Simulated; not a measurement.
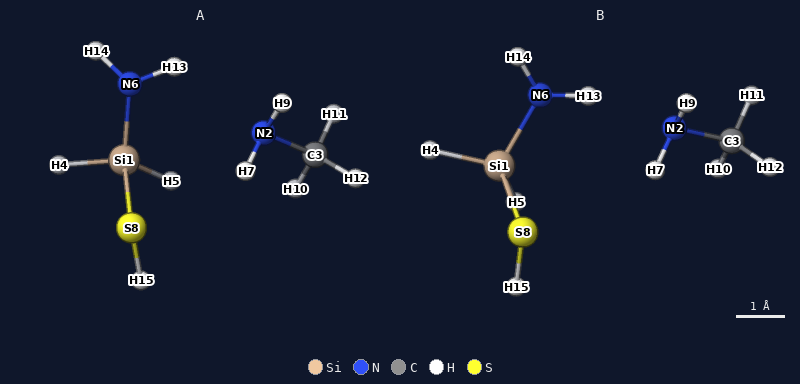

Two geometries of CH$_{10}$N$_{2}$SSi, drawn at one scale. One is the start of a relaxation, the other its converged end. The picture is a ball-and-stick view, seen at a tilt.

Method: RKS B3LYP/6-31G* in the program. (no spin polarisation; force threshold 0.03 eV/Å; at most 50 steps)

Which one is relaxed?

Answer. Structure B is the relaxed one. The run was meant to prepare an end point of a later path (reaction) calculation, from a guessed geometry; whether the relaxed structure still is that end point isn't judged here. After 21 accepted moves (23 points after the start) the energy has fallen by 15.2 kJ/mol. The largest force component goes from 0.32 to 0.026 eV/Å. The line search rejected the trial steps at points 14, 17 of the run, counted from 0. The atom that moves furthest after the best rigid fit is H5 (1.27 Å). By element the largest moves are H 1.27 Å, N 0.61 Å, Si 0.53 Å, C 0.47 Å, S 0.21 Å. Among the contacts that change: Si1–S8 2.169 → 2.196 Å, N6–H13 1.012 → 1.028 Å, S8–H15 1.348 → 1.352 Å, Si1–H4 1.489 → 1.485 Å. Bond angles that change, for instance: H5–Si1–N6 118.1° → 113.3°, H13–N6–H14 115.9° → 112.7°, H5–Si1–S8 106.8° → 104.2°.

Limits of the set-up: the start holds two separate molecules, 2.3 Å apart at their closest, whose relative position is a soft coordinate and is computed without a dispersion correction.

Cost: a run of the B3LYP/6-31G* relaxation behind this (15 atoms in its input) took 79 s on 2 threads of Arm Neoverse V2. Command: `dft run input.yaml --threads 2 --pin off --max-ram 3072MiB --backend cpu --events-out ev --progress --plain --runs-dir out`. The host was shared with other jobs. The program was a development build.
